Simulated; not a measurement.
# Dielectric response of CaSe (001) films, part 3 of 5

Aim: the electronic and static ε of rocksalt CaSe (001) from films of several thicknesses in a field.

Plane-wave DFT, PBEsol, built-in PAW.

So far. Step 8 (Relaxing in the field, 6 atoms, field -0.05 V/Å): The dipole is -0.0432 e·Å, and the gap on the mesh 2.152 eV. Step 9 (Response with the atoms relaxed, 6 atoms, units 3): The induced dipole is that of a conductor 8.93 Å thick.

## Step 10: Relaxation, 10 atoms, units 5

This step: plane-wave DFT, PBEsol, built-in PAW.

System of this step: CaSe (001), 5 units. The cell holds 10 atoms: 5 Ca and 5 Se. Cell: a = 4.186 Å, b = 4.186 Å, c = 29.840 Å, α = 90.0°, β = 90.0°, γ = 90.0°. It derives from CaSe (rocksalt CaSe). Vacuum lies along c.

The next thickness, treated alike, so that differences show the interior and the faces cancel.

Contents of input.yaml:

```yaml
crystal:
  lattice:
    - [4.18607214, 0.0, 0.0]
    - [0.0, 4.18607214, 0.0]
    - [0.0, 0.0, 29.84]
  atoms:
    - { symbol: Ca, position: [0.5, 0.5, 0.3016085791] }
    - { symbol: Se, position: [0.0, 0.0, 0.3016085791] }
    - { symbol: Ca, position: [0.0, 0.0, 0.4008042895] }
    - { symbol: Se, position: [0.5, 0.5, 0.4008042895] }
    - { symbol: Ca, position: [0.5, 0.5, 0.5] }
    - { symbol: Se, position: [0.0, 0.0, 0.5] }
    - { symbol: Ca, position: [0.0, 0.0, 0.5991957105] }
    - { symbol: Se, position: [0.5, 0.5, 0.5991957105] }
    - { symbol: Ca, position: [0.5, 0.5, 0.6983914209] }
    - { symbol: Se, position: [0.0, 0.0, 0.6983914209] }
kpoints:
  mp_grid: { grid: [6, 6, 1] }
hamiltonian:
  xc: pbesol
scf:
  occupations: { method: fixed }
  convergence: { dr2_threshold: 1.0e-09 }
efield:
  axis: 3
  dipole_correction: true
  ramp_position: 0.97
  ramp_width: 0.06
relax:
  f_tol: 0.003
  max_steps: 100
output:
  write_potential: true
  write_density: true
  volumetric_format: npy
```

Run with:

```bash
$ dft run input.yaml --threads 4 --pin off --max-ram 8192MiB --backend cpu --events-out ev --progress --plain --runs-dir out
```

Numbers of over 12 decimals in the logs are rounded to 6 here.

Log:

```text
[...]
Crystal: 10 atoms, lattice volume = 522.892 Å³
Basis set: ecut = 420 eV, 10107 PW (Γ), exchange–correlation on 60×60×400 points (8 copies of the dense FFT grid, shifted against one another)
Bands: 78, of which v1, the nominal top of the filled ones, is band 65 counted from 1 (64 counted from 0)
Symmetry: 8 space group operations
k-points: 10 of 36
[...]
- { symbol: Se, position: [0, 0.0, 0.302373] }
    - { symbol: Ca, position: [0, 0.0, 0.401226] }
    - { symbol: Se, position: [0.5, 0.5, 0.402446] }
    - { symbol: Ca, position: [0.5, 0.5, 0.500000] }
    - { symbol: Se, position: [0, 0.0, 0.500000] }
    - { symbol: Ca, position: [0, 0.0, 0.598774] }
    - { symbol: Se, position: [0.5, 0.5, 0.597554] }
    - { symbol: Ca, position: [0.5, 0.5, 0.693191] }
    - { symbol: Se, position: [0, 0.0, 0.697627] }
[key lines of the parts left out:]
SCF converged after 6 iterations
Free energy (F): -36109.212893 eV
Fermi energy:    1.019373 eV
Dipole field:    D = 0.000000 V/Å  (p = 0.000001 e·Å, saw-weighted, corrected)
Work function:   Φ+ = 4.7875 eV   Φ− = 4.7875 eV
```

The job ended after 50 s (4 threads of Arm Neoverse V1, shared host; peak memory 1.2 GiB).

Step by step:

```
step  energy less that of the first step (eV)  largest force component (eV/Å)
   1                                   0.0000                          0.4743
   2                                  -0.0289                          0.3349
   3                                  -0.0666                          0.0130
   4                                  -0.0666                          0.0148
   5                                  -0.0667                          0.0006
```

The run keeps the 8 symmetry operations that it works with, so distortions that break them were not tested.

The atoms that moved most (Å):

```
atom     dx     dy      dz  length
 Ca1  0.000  0.000   0.155   0.155
 Ca9  0.000  0.000  -0.155   0.155
 Se8  0.000  0.000  -0.049   0.049
 Se4  0.000  0.000   0.049   0.049
Se10  0.000  0.000  -0.023   0.023
 Se2  0.000  0.000   0.023   0.023
 Ca3  0.000  0.000   0.013   0.013
 Ca7  0.000  0.000  -0.013   0.013
```

The relaxation took 5 steps and lowered the energy by 0.067 eV; the largest force on the free atoms ends at 5.7e-4 eV/Å.

The gap is 2.04 eV, with the valence edge 4.79 eV and the conduction edge 2.75 eV under the upper vacuum level.

## Step 11: Single point on the relaxed film, 10 atoms, units 5

The next thickness, treated alike, so that differences show the interior and the faces cancel.

input.yaml, the sections that differ from step 10:

```yaml
crystal:
  lattice:
    - [4.18607214, 0.0, 0.0]
    - [0.0, 4.18607214, 0.0]
    - [0.0, 0.0, 29.84]
  atoms:
    - { symbol: Ca, position: [0.5, 0.5, 0.3068088137] }
    - { symbol: Se, position: [0.0, 0.0, 0.3023727792] }
    - { symbol: Ca, position: [0.0, 0.0, 0.401226343] }
    - { symbol: Se, position: [0.5, 0.5, 0.4024461648] }
    - { symbol: Ca, position: [0.5, 0.5, 0.4999999997] }
    - { symbol: Se, position: [0.0, 0.0, 0.4999999986] }
    - { symbol: Ca, position: [0.0, 0.0, 0.5987736606] }
    - { symbol: Se, position: [0.5, 0.5, 0.597553834] }
    - { symbol: Ca, position: [0.5, 0.5, 0.6931911891] }
    - { symbol: Se, position: [0.0, 0.0, 0.6976272173] }
output:
  eigenvalues: true
  write_potential: true
  write_density: true
  volumetric_format: npy
  elf: true
# kpoints, hamiltonian, scf, efield: as in step 10
# relax: removed
```

Log:

```text
[...]
Crystal: 10 atoms, lattice volume = 522.892 Å³
Basis set: ecut = 420 eV, 10107 PW (Γ)
Bands: 78, of which v1, the nominal top of the filled ones, is band 65 counted from 1 (64 counted from 0)
Symmetry: 8 space group operations
k-points: 10 of 36
[...]
k-point 0: bands = [... 61 lower, 0.8774, 0.8774, 1.0194, 1.0194, 3.0612, 3.2992, 3.7430, 4.0733, ... 9 higher]
  k-point 1: bands = [... 61 lower, 0.4565, 0.6573, 0.6628, 0.7468, 3.7141, 3.9024, 4.2338, 4.4132, ... 9 higher]
  k-point 2: bands = [... 61 lower, 0.2226, 0.2596, 0.2896, 0.3103, 4.6277, 4.6992, 4.9908, 4.9976, ... 9 higher]
  k-point 9: bands = [... 61 lower, -0.0221, -0.0221, 0.3958, 0.5282, 3.2643, 3.2643, 4.0465, 4.0465, ... 9 higher]
[key lines of the parts left out:]
SCF converged after 9 iterations
Free energy (F): -36109.212944 eV
Fermi energy:    1.019405 eV
Dipole field:    D = 0.000013 V/Å  (p = 0.000036 e·Å, saw-weighted, corrected)
Work function:   Φ+ = 4.7873 eV   Φ− = 4.7877 eV
```

Run time: 17 s. Hardware: 4 threads; peak memory 1.2 GiB.

The gap is 2.04 eV, with the valence edge 4.79 eV and the conduction edge 2.75 eV under the upper vacuum level.

## Step 12: Atoms held, 10 atoms, units 5, field 0.1 V/Å

input.yaml, as its differences from that of step 11:

```diff
@@ -22,3 +22,3 @@
   occupations: { method: fixed }
-  convergence: { dr2_threshold: 1.0e-09 }
+  convergence: { dr2_threshold: 1.0e-10 }
 efield:
@@ -28,4 +28,4 @@
   ramp_width: 0.06
+  amplitude: 0.1
 output:
-  eigenvalues: true
   write_potential: true
@@ -33,2 +33 @@
   volumetric_format: npy
-  elf: true
```

Log:

```text
[...]
Crystal: 10 atoms, lattice volume = 522.892 Å³
Basis set: ecut = 420 eV, 10107 PW (Γ)
Bands: 78, of which v1, the nominal top of the filled ones, is band 65 counted from 1 (64 counted from 0)
Symmetry: 8 space group operations
k-points: 10 of 36
[...]
k-point 0: bands = [... 61 lower, 0.8599, 0.8599, 1.0502, 1.0502, 3.0485, 3.3044, 3.7426, 4.0202, ... 9 higher]
  k-point 1: bands = [... 61 lower, 0.4462, 0.6255, 0.6731, 0.7924, 3.6977, 3.9086, 4.2171, 4.3695, ... 9 higher]
  k-point 2: bands = [... 61 lower, 0.1762, 0.2140, 0.3187, 0.3921, 4.5406, 4.7712, 4.9623, 5.0225, ... 9 higher]
  k-point 9: bands = [... 61 lower, -0.0118, -0.0118, 0.3469, 0.5774, 3.2592, 3.2592, 4.0478, 4.0478, ... 9 higher]
[key lines of the parts left out:]
SCF converged after 13 iterations
Free energy (F): -36109.219084 eV
Fermi energy:    1.050230 eV
Dipole field:    D = 0.042497 V/Å  (p = 0.122804 e·Å, saw-weighted, corrected)
```

It took 18 s on 4 threads; peak memory 1.2 GiB.

The dipole is 0.123 e·Å, and the gap on the mesh 1.998 eV.

## Step 13: Atoms held, 10 atoms, units 5, field -0.1 V/Å

input.yaml, as its differences from that of step 12:

```diff
@@ -28,3 +28,3 @@
   ramp_width: 0.06
-  amplitude: 0.1
+  amplitude: -0.1
 output:
```

Log:

```text
[...]
Crystal: 10 atoms, lattice volume = 522.892 Å³
Basis set: ecut = 420 eV, 10107 PW (Γ)
Bands: 78, of which v1, the nominal top of the filled ones, is band 65 counted from 1 (64 counted from 0)
Symmetry: 8 space group operations
k-points: 10 of 36
[...]
k-point 0: bands = [... 61 lower, 0.8599, 0.8599, 1.0502, 1.0502, 3.0485, 3.3044, 3.7426, 4.0202, ... 9 higher]
  k-point 1: bands = [... 61 lower, 0.4462, 0.6255, 0.6731, 0.7924, 3.6977, 3.9086, 4.2171, 4.3695, ... 9 higher]
  k-point 2: bands = [... 61 lower, 0.1762, 0.2140, 0.3187, 0.3921, 4.5406, 4.7712, 4.9623, 5.0225, ... 9 higher]
  k-point 9: bands = [... 61 lower, -0.0118, -0.0118, 0.3469, 0.5774, 3.2592, 3.2592, 4.0478, 4.0478, ... 9 higher]
[key lines of the parts left out:]
SCF converged after 13 iterations
Free energy (F): -36109.219084 eV
Fermi energy:    1.050231 eV
Dipole field:    D = -0.042497 V/Å  (p = -0.122803 e·Å, saw-weighted, corrected)
```

Wall time 18 s (4 threads); peak memory 1.2 GiB; 72 s of CPU time.

The dipole is -0.123 e·Å, and the gap on the mesh 1.998 eV.

## Step 14: Response with the atoms held, 10 atoms, units 5

This step: plane-wave DFT, PBEsol, built-in PAW; response to a field along the normal, atoms held.

Local field over the applied field, running mean. From the potentials at -0.1 and 0.1 V/Å; running mean over 2.96 Å, taken twice. Local field over applied field against z:

```
z (Å)  local field over applied field
    6                           0.865
    8                           0.427
   10                           0.167
   12                           0.169
   14                           0.172
   16                           0.172
   18                           0.168
   20                           0.173
   22                           0.464
   24                           0.888
```

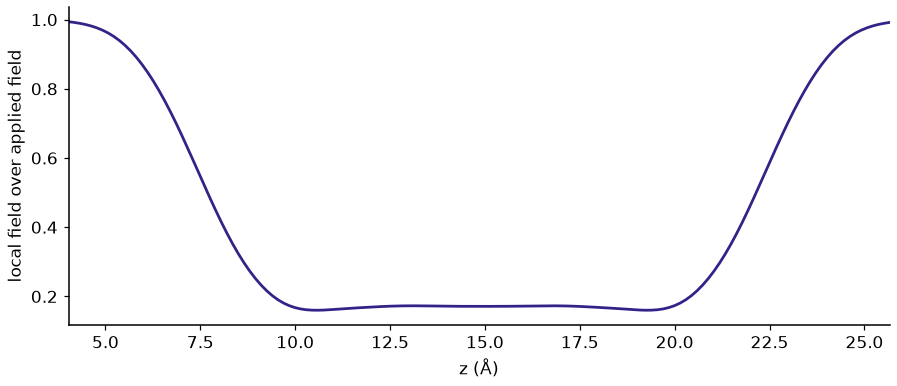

Local field over applied field, plotted against z.

The induced dipole is that of a conductor 12.68 Å thick.

## Step 15: Field on, atoms free, 10 atoms, units 5, field 0.05 V/Å

This step: plane-wave DFT, PBEsol, built-in PAW.

The same pair of relaxations in the field for this thickness.

input.yaml, as its differences from that of step 13:

```diff
@@ -28,3 +28,6 @@
   ramp_width: 0.06
-  amplitude: -0.1
+  amplitude: 0.05
+relax:
+  f_tol: 0.0006
+  max_steps: 70
 output:
```

Log:

```text
[...]
Crystal: 10 atoms, lattice volume = 522.892 Å³
Basis set: ecut = 420 eV, 10107 PW (Γ), exchange–correlation on 60×60×400 points (8 copies of the dense FFT grid, shifted against one another)
Bands: 78, of which v1, the nominal top of the filled ones, is band 65 counted from 1 (64 counted from 0)
Symmetry: 8 space group operations
k-points: 10 of 36
[...]
- { symbol: Se, position: [0, 0.0, 0.302262] }
    - { symbol: Ca, position: [0, 0.0, 0.401260] }
    - { symbol: Se, position: [0.5, 0.5, 0.402428] }
    - { symbol: Ca, position: [0.5, 0.5, 0.500069] }
    - { symbol: Se, position: [0, 0.0, 0.499940] }
    - { symbol: Ca, position: [0, 0.0, 0.598816] }
    - { symbol: Se, position: [0.5, 0.5, 0.597535] }
    - { symbol: Ca, position: [0.5, 0.5, 0.693278] }
    - { symbol: Se, position: [0, 0.0, 0.697524] }
[key lines of the parts left out:]
SCF converged after 5 iterations
Free energy (F): -36109.214613 eV
Fermi energy:    1.021315 eV
Dipole field:    D = 0.023819 V/Å  (p = 0.068829 e·Å, saw-weighted, corrected)
```

The job ended after 39 s (4 threads; peak memory 1.2 GiB; 2.6 min of CPU time).

No atom moved by 0.005 Å in the relaxation.

The relaxation took 4 steps and lowered the energy by 1.9e-4 eV; the largest force on the free atoms ends at 1.5e-4 eV/Å.

The dipole is 0.0688 e·Å, and the gap on the mesh 2.039 eV.

## Step 16: Field on, atoms free, 10 atoms, units 5, field -0.05 V/Å

The opposite sign, again from the field-free geometry; the difference of the two cancels what relaxes without a field.

input.yaml, as its differences from that of step 15:

```diff
@@ -28,3 +28,3 @@
   ramp_width: 0.06
-  amplitude: 0.05
+  amplitude: -0.05
 relax:
```

Log:

```text
[...]
Crystal: 10 atoms, lattice volume = 522.892 Å³
Basis set: ecut = 420 eV, 10107 PW (Γ), exchange–correlation on 60×60×400 points (8 copies of the dense FFT grid, shifted against one another)
Bands: 78, of which v1, the nominal top of the filled ones, is band 65 counted from 1 (64 counted from 0)
Symmetry: 8 space group operations
k-points: 10 of 36
[...]
- { symbol: Se, position: [0, 0.0, 0.302476] }
    - { symbol: Ca, position: [0, 0.0, 0.401184] }
    - { symbol: Se, position: [0.5, 0.5, 0.402465] }
    - { symbol: Ca, position: [0.5, 0.5, 0.499931] }
    - { symbol: Se, position: [0, 0.0, 0.500060] }
    - { symbol: Ca, position: [0, 0.0, 0.598740] }
    - { symbol: Se, position: [0.5, 0.5, 0.597572] }
    - { symbol: Ca, position: [0.5, 0.5, 0.693111] }
    - { symbol: Se, position: [0, 0.0, 0.697738] }
[key lines of the parts left out:]
SCF converged after 5 iterations
Free energy (F): -36109.214613 eV
Fermi energy:    1.021315 eV
Dipole field:    D = -0.023819 V/Å  (p = -0.068829 e·Å, saw-weighted, corrected)
```

The job ended after 39 s (4 threads; peak memory 1.2 GiB; 2.5 min of CPU time).

Hardly anything moved in the relaxation; the energy changed by under 0.2 meV an atom.

The relaxation took 4 steps and lowered the energy by 1.9e-4 eV; the largest force on the free atoms ends at 1.5e-4 eV/Å.

The dipole is -0.0688 e·Å, and the gap on the mesh 2.039 eV.

## Step 17: Response with the atoms relaxed, 10 atoms, units 5

This step: plane-wave DFT, PBEsol, built-in PAW; response to a field along the normal, atoms relaxed.

Local field over the applied field, running mean. From the potentials at -0.05 and 0.05 V/Å; running mean over 2.96 Å, taken twice. Local field over applied field against z:

```
z (Å)  local field over applied field
    6                           0.853
    8                           0.344
   10                          0.0460
   12                          0.0918
   14                          0.0870
   16                          0.0880
   18                          0.0852
   20                          0.0518
   22                           0.383
   24                           0.874
```

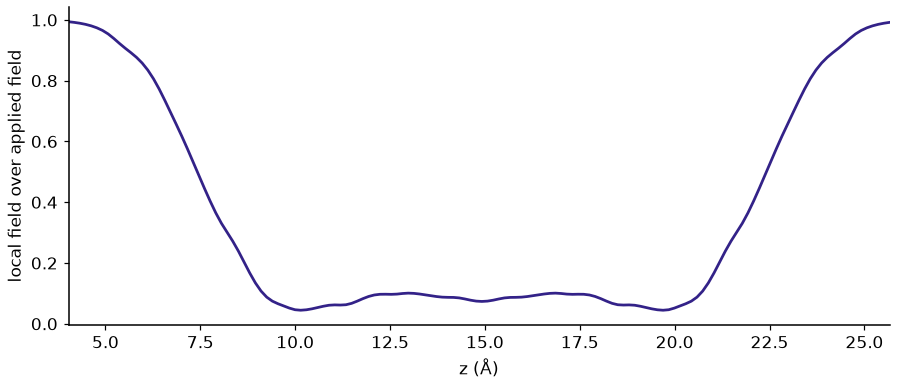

Local field over applied field, plotted against z.

The induced dipole is that of a conductor 14.22 Å thick.

## Step 18: Relaxing the film, 16 atoms, units 8

This step: plane-wave DFT, PBEsol, built-in PAW.

System of this step: CaSe (001), 8 units. The cell holds 16 atoms: 8 Ca and 8 Se. Its edges and angles: a = 4.186 Å, b = 4.186 Å, c = 38.720 Å, α = 90.0°, β = 90.0°, γ = 90.0°. It derives from CaSe (rocksalt CaSe). Vacuum lies along c.

The next thickness, treated alike, so that differences show the interior and the faces cancel.

Contents of input.yaml:

```yaml
crystal:
  lattice:
    - [4.18607214, 0.0, 0.0]
    - [0.0, 4.18607214, 0.0]
    - [0.0, 0.0, 38.72]
  atoms:
    - { symbol: Ca, position: [0.5, 0.5, 0.2324380165] }
    - { symbol: Se, position: [0.0, 0.0, 0.2324380165] }
    - { symbol: Ca, position: [0.0, 0.0, 0.3088842975] }
    - { symbol: Se, position: [0.5, 0.5, 0.3088842975] }
    - { symbol: Ca, position: [0.5, 0.5, 0.3853305785] }
    - { symbol: Se, position: [0.0, 0.0, 0.3853305785] }
    - { symbol: Ca, position: [0.0, 0.0, 0.4617768595] }
    - { symbol: Se, position: [0.5, 0.5, 0.4617768595] }
    - { symbol: Ca, position: [0.5, 0.5, 0.5382231405] }
    - { symbol: Se, position: [0.0, 0.0, 0.5382231405] }
    - { symbol: Ca, position: [0.0, 0.0, 0.6146694215] }
    - { symbol: Se, position: [0.5, 0.5, 0.6146694215] }
    - { symbol: Ca, position: [0.5, 0.5, 0.6911157025] }
    - { symbol: Se, position: [0.0, 0.0, 0.6911157025] }
    - { symbol: Ca, position: [0.0, 0.0, 0.7675619835] }
    - { symbol: Se, position: [0.5, 0.5, 0.7675619835] }
kpoints:
  mp_grid: { grid: [6, 6, 1] }
hamiltonian:
  xc: pbesol
scf:
  occupations: { method: fixed }
  convergence: { dr2_threshold: 1.0e-09 }
efield:
  axis: 3
  dipole_correction: true
  ramp_position: 0.97
  ramp_width: 0.06
relax:
  f_tol: 0.003
  max_steps: 100
output:
  write_potential: true
  write_density: true
  volumetric_format: npy
```

Log:

```text
[...]
Crystal: 16 atoms, lattice volume = 678.498 Å³
Basis set: ecut = 420 eV, 13137 PW (Γ), exchange–correlation on 60×60×540 points (8 copies of the dense FFT grid, shifted against one another)
Bands: 125, of which v1, the nominal top of the filled ones, is band 104 counted from 1 (103 counted from 0)
Symmetry: 8 space group operations
k-points: 10 of 36
[...]
- { symbol: Ca, position: [0.5, 0.5, 0.537872] }
    - { symbol: Se, position: [0, 0.0, 0.537703] }
    - { symbol: Ca, position: [0, 0.0, 0.613141] }
    - { symbol: Se, position: [0.5, 0.5, 0.613516] }
    - { symbol: Ca, position: [0.5, 0.5, 0.689539] }
    - { symbol: Se, position: [0, 0.0, 0.688458] }
    - { symbol: Ca, position: [0, 0.0, 0.762195] }
    - { symbol: Se, position: [0.5, 0.5, 0.765675] }
[key lines of the parts left out:]
SCF converged after 6 iterations
Free energy (F): -57775.323480 eV
Fermi energy:    2.382356 eV
Dipole field:    D = 0.000001 V/Å  (p = 0.000003 e·Å, saw-weighted, corrected)
Work function:   Φ+ = 4.7740 eV   Φ− = 4.7740 eV
```

Elapsed: 2.2 min, on 4 threads; peak memory 2 GiB; 8.6 min of CPU time.

The steps of the relaxation:

```
step  energy less that of the first step (eV)  largest force component (eV/Å)
   1                                   0.0000                          0.4742
   2                                  -0.0343                          0.3073
   3                                  -0.0742                          0.0419
   4                                  -0.0748                          0.0045
   5                                  -0.0748                          0.0011
```

The run keeps the 8 symmetry operations that it works with, so distortions that break them were not tested.

The atoms that moved most (Å):

```
atom     dx     dy      dz  length
 Ca1  0.000  0.000   0.208   0.208
Ca15  0.000  0.000  -0.208   0.208
 Se4  0.000  0.000   0.103   0.103
Se14  0.000  0.000  -0.103   0.103
 Se2  0.000  0.000   0.073   0.073
Se16  0.000  0.000  -0.073   0.073
 Ca3  0.000  0.000   0.061   0.061
Ca13  0.000  0.000  -0.061   0.061
```

Final coordinates:

```cif
data_structure
_symmetry_space_group_name_H-M 'P 1'
_symmetry_Int_Tables_number 1
_cell_length_a 4.1861
_cell_length_b 4.1861
_cell_length_c 38.7200
_cell_angle_alpha 90.000
_cell_angle_beta 90.000
_cell_angle_gamma 90.000
_cell_volume 678.50
loop_
_atom_site_label
_atom_site_type_symbol
_atom_site_fract_x
_atom_site_fract_y
_atom_site_fract_z
_atom_site_occupancy
Ca1 Ca 0.50000 0.50000 0.23781 1
Se2 Se 0.00000 0.00000 0.23432 1
Ca3 Ca 0.00000 0.00000 0.31046 1
Se4 Se 0.50000 0.50000 0.31154 1
Ca5 Ca 0.50000 0.50000 0.38686 1
Se6 Se 0.00000 0.00000 0.38648 1
Ca7 Ca 0.00000 0.00000 0.46213 1
Se8 Se 0.50000 0.50000 0.46230 1
Ca9 Ca 0.50000 0.50000 0.53787 1
Se10 Se 0.00000 0.00000 0.53770 1
Ca11 Ca 0.00000 0.00000 0.61314 1
Se12 Se 0.50000 0.50000 0.61352 1
Ca13 Ca 0.50000 0.50000 0.68954 1
Se14 Se 0.00000 0.00000 0.68846 1
Ca15 Ca 0.00000 0.00000 0.76219 1
Se16 Se 0.50000 0.50000 0.76568 1
```

Running mean over 2.96 Å of the planar mean; the ramp of the sawtooth is left out. Electron's electrostatic potential energy less the highest filled level against z:

```
z (Å)  electron's electrostatic potential energy less the highest filled level (eV)
  5.0                                                                          4.77
  7.5                                                                          2.01
 10.0                                                                         -2.28
 12.5                                                                         -2.17
 15.0                                                                         -2.14
 17.5                                                                         -2.17
 20.0                                                                         -2.22
 22.5                                                                         -2.29
 25.0                                                                         -2.22
 27.5                                                                         -2.33
 30.0                                                                         -1.88
 32.5                                                                          4.64
 35.0                                                                          4.77
```

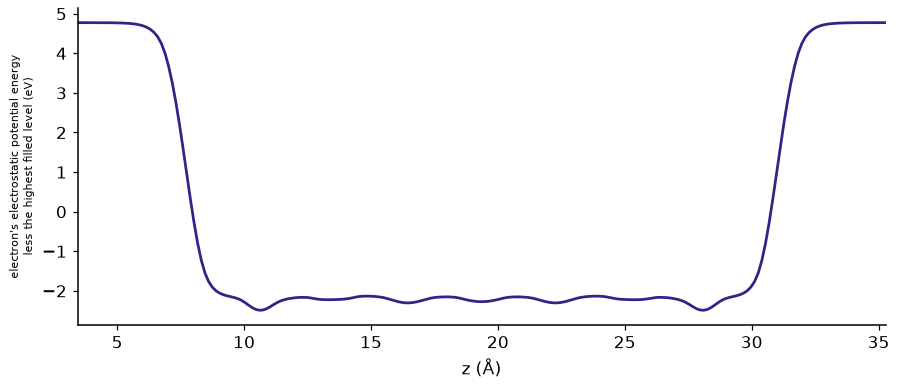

Electron's electrostatic potential energy less the highest filled level, plotted against z.

The relaxation took 5 steps and lowered the energy by 0.075 eV; the largest force on the free atoms ends at 0.0011 eV/Å.

The gap is 1.98 eV, with the valence edge 4.77 eV and the conduction edge 2.79 eV under the upper vacuum level.

(Continued in part 4 of 5.)

[Logs are printed without paths, hosts, clocks, repeated set-up lines and the standing remarks that a program may print on its own settings, such as how far it seeks lower states.]

[Hosts, paths, dates, database ids (printed as entryN), source tags and the programs' standing remarks are cut or masked in the printed files.]

[Maps of the electrostatic potential energy from the program leave out the sawtooth potential of an applied field or a dipole correction, so their vacuum need not be flat; planar profiles and work functions include it.]
